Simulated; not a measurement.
# H-GeGe-H chair 3 layers from above and from the side

H-GeGe-H chair 3 layers; a = 4.047 Å in the plane. Cell and atoms were relaxed with PBE with D3(BJ) dispersion.

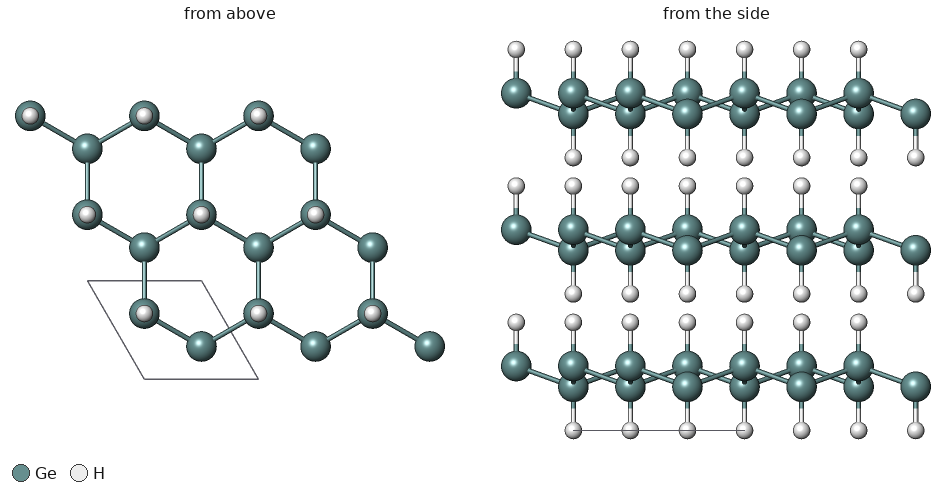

Three layers lie on one another. The gap between them, from the highest nuclei of one to the lowest of the next, measures 1.01 Å, and no bonds cross it. The closest atoms on its two sides are 2.55 Å apart. Around each Ge lie three Ge and one H, at the corners of a distorted tetrahedron, 1.55–2.45 Å away. Each H has one Ge neighbour, 1.55 Å away.

Run time: 5.5 min on 4 threads of Intel Xeon at 2.50GHz (Skylake/Cascade Lake), shared host (cell relaxation, PBE-D3(BJ), GeH, 12 atoms, k-mesh 12×12×1, cutoff 420 eV).
